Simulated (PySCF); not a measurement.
# C2H5OP (SMILES O=[PH]1CC1) at 6 levels

We compute a comparison of 6 runs (HF/3-21G, HF/def2-SVP, HF/6-311+G**, B3LYP/6-31G*, PBE0/def2-SVP, wB97X/def2-SVP) of C2H5OP. The job is set up through a Python script.

Program for the calculation: PySCF 2.14.0.

## Step 1: The structure to begin with

The species is C2H5OP (9 atoms), meant as a singlet with charge 0. SMILES: `O=[PH]1CC1`. The shape is that of a GFN2-xTB optimisation.

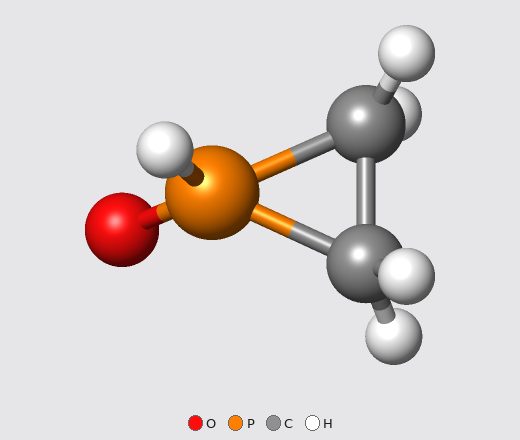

The structure, seen from a chosen angle (oxygen red, phosphorus orange, carbon grey, hydrogen white).

## Step 2: Energy and gradient at HF/3-21G (run 1)

calc.py

```python
# O=[PH]1CC1
from pyscf import gto, scf

molecule = gto.Mole()
molecule.atom = [
    ('O', (-0.767560, -0.356390, -2.140950)),
    ('P', (-0.448910, 0.367020, -0.909810)),
    ('C', (0.934730, -0.025490, 0.170880)),
    ('C', (-0.482710, -0.359370, 0.735760)),
    ('H', (-0.742400, 1.713220, -0.844120)),
    ('H', (1.541320, -0.877200, -0.106880)),
    ('H', (1.483390, 0.741520, 0.694530)),
    ('H', (-0.726670, -1.411530, 0.800930)),
    ('H', (-0.791190, 0.208220, 1.599660)),
]
molecule.verbose = 4
molecule.basis = '3-21g'
molecule.max_memory = 1860
molecule.build()

calc0 = scf.RHF(molecule)
calc0.conv_tol = 1e-10
calc0.kernel()
if not calc0.converged:
    calc0 = calc0.newton().run(calc0.mo_coeff, calc0.mo_occ)

e_tot = calc0.e_tot
print('Final energy', e_tot)
grad = calc0.nuc_grad_method().kernel()
dip = calc0.dip_moment()
pop, q = calc0.mulliken_pop()
```

Command:

```bash
$ OMP_NUM_THREADS=1 python calc.py
```

Output:

```text
PySCF version 2.14.0

[... 65 lines left out ...]
converged SCF energy = -491.531677047338
Final energy -491.5316770473376
[... 11 lines left out ...]
Dipole moment(X, Y, Z, Debye):  1.00450,  2.06853,  3.75206
[... 60 lines left out ...]
charge of    8H =      0.26283
```

Wall time 4.2 s (1 thread of Intel Xeon at 2.50GHz (Skylake/Cascade Lake), shared host); peak memory 0.12 GiB.

## Step 3: Energy and forces at HF/def2-SVP (run 2)

job.py

```python
from pyscf import gto, scf

mol = gto.Mole()
mol.atom = '''
O       -0.767560      -0.356390      -2.140950
P       -0.448910       0.367020      -0.909810
C        0.934730      -0.025490       0.170880
C       -0.482710      -0.359370       0.735760
H       -0.742400       1.713220      -0.844120
H        1.541320      -0.877200      -0.106880
H        1.483390       0.741520       0.694530
H       -0.726670      -1.411530       0.800930
H       -0.791190       0.208220       1.599660
'''
mol.charge = 0
mol.spin = 0
mol.max_memory = 1860
mol.verbose = 4
mol.basis = 'def2-svp'
mol.build()

mf = scf.RHF(mol)
mf.conv_tol = 1e-10
mf.kernel()
if not mf.converged:
    mf = mf.newton().run(mf.mo_coeff, mf.mo_occ)

e_tot = mf.e_tot
print('E(%s) = %.9f' % ('HF', e_tot))
grad = mf.nuc_grad_method().kernel()
mf.analyze()
```

Command:

```bash
$ OMP_NUM_THREADS=1 python job.py
```

Output:

```text
PySCF version 2.14.0

[... 81 lines left out ...]
One-electron Energy =                -1023.574199772304382
[... 12 lines left out ...]
MO #8   energy= -5.46734924396531  occ= 2
[... 10 lines left out ...]
MO #19  energy= -0.425695821694227 occ= 2
[... 10 lines left out ...]
MO #30  energy= 0.429172218220999  occ= 0
[... 10 lines left out ...]
MO #41  energy= 0.875346429940783  occ= 0
[... 10 lines left out ...]
MO #52  energy= 1.37638162654852   occ= 0
[... 10 lines left out ...]
MO #63  energy= 2.01217727899553   occ= 0
[... 10 lines left out ...]
MO #74  energy= 2.74702011892507   occ= 0
[... 10 lines left out ...]
MO #85  energy= 3.79208965094398   occ= 0
[... 97 lines left out ...]
Dipole moment(X, Y, Z, Debye):  1.00659,  1.93529,  3.67872
```

It took 15 s on 1 thread of Intel Xeon at 2.50GHz (Skylake/Cascade Lake), shared host; peak memory 0.17 GiB.

Runs 3 to 5 aren't shown in full; the table further down has their settings and results.

## Step 4: Energy and forces at wB97X/def2-SVP (run 6)

run.py

```python
import pyscf.grad
from pyscf import gto, dft

system = gto.Mole()
system.atom = [
    ('O', (-0.767560, -0.356390, -2.140950)),
    ('P', (-0.448910, 0.367020, -0.909810)),
    ('C', (0.934730, -0.025490, 0.170880)),
    ('C', (-0.482710, -0.359370, 0.735760)),
    ('H', (-0.742400, 1.713220, -0.844120)),
    ('H', (1.541320, -0.877200, -0.106880)),
    ('H', (1.483390, 0.741520, 0.694530)),
    ('H', (-0.726670, -1.411530, 0.800930)),
    ('H', (-0.791190, 0.208220, 1.599660)),
]
system.basis = 'def2-svp'
system.verbose = 3
system.max_memory = 1860
system.build()

mf = dft.RKS(system, xc='wb97x')
mf.grids.level = 5
mf.conv_tol = 1e-10
mf.kernel()
if not mf.converged:
    mf = mf.newton().run(mf.mo_coeff, mf.mo_occ)

e_tot = mf.e_tot
print(f'total energy: {e_tot:.8f} hartree')
grad = mf.Gradients().kernel()
mf.analyze()
```

Command:

```bash
$ OMP_NUM_THREADS=1 python run.py
```

Output:

```text
converged SCF energy = -495.484529659792
[... 14 lines left out ...]
MO #5   energy= -6.71999093231367  occ= 2
[... 9 lines left out ...]
MO #15  energy= -0.498244773053857 occ= 2
[... 9 lines left out ...]
MO #25  energy= 0.19897503448233   occ= 0
[... 9 lines left out ...]
MO #35  energy= 0.586377961749108  occ= 0
[... 9 lines left out ...]
MO #45  energy= 0.806625300162251  occ= 0
[... 9 lines left out ...]
MO #55  energy= 1.29989520108136   occ= 0
[... 9 lines left out ...]
MO #65  energy= 1.87881991508378   occ= 0
[... 9 lines left out ...]
MO #75  energy= 2.53918673502509   occ= 0
[... 9 lines left out ...]
MO #85  energy= 3.49569788662748   occ= 0
[... 10 lines left out ...]
Dipole moment(X, Y, Z, Debye):  0.90696,  1.63659,  3.25101
```

It took 75 s on 1 thread of Intel Xeon at 2.50GHz (Skylake/Cascade Lake), shared host; peak memory 0.83 GiB.

## Step 5: Overview of the runs

| run | level | Cartesian functions | integration grid | energy (Eh) | dipole moment (D) | HOMO energy (eV) | LUMO energy (eV) | wall time |
| --- | --- | --- | --- | --- | --- | --- | --- | --- |
| 1 | HF/3-21G | no | – | -491.531677 | 4.40 | -9.91 | 5.50 | 4.2 s |
| 2 | HF/def2-SVP | no | – | -493.970958 | 4.28 | -10.40 | 4.54 | 15 s |
| 3 | HF/6-311+G** | no | – | -494.249963 | 4.63 | -10.50 | 1.41 | 44 s |
| 4 | B3LYP/6-31G* (Cartesian functions) | yes | 5 | -495.753252 | 3.82 | -6.77 | 1.07 | 51 s |
| 5 | PBE0/def2-SVP | no | 5 | -495.226245 | 3.70 | -7.14 | 1.27 | 56 s |
| 6 | wB97X/def2-SVP | no | 5 | -495.484530 | 3.75 | -9.47 | 3.48 | 75 s |

## Step 6: Summary of results

| quantity | value |
| --- | --- |
| run 6: total energy | -495.48453 Eh |
| run 6: dipole moment | 3.75 D |
| run 6: HOMO energy | -9.47 eV |
| run 6: LUMO energy | 3.48 eV |
| run 6: HOMO–LUMO gap | 12.95 eV |
| run 6: largest force on an atom | 2.040 eV/Å |

**Reading.** The dipole moment (its size) runs from 3.70 D (PBE0/def2-SVP) to 4.63 D (HF/6-311+G**). The two ends differ in method and basis. The HOMO–LUMO gap runs from 7.84 eV (B3LYP/6-31G*) to 15.40 eV (HF/3-21G). Totals of different functionals can't be ranked against each other. All runs together took 4.1 min, the longest 75 s.
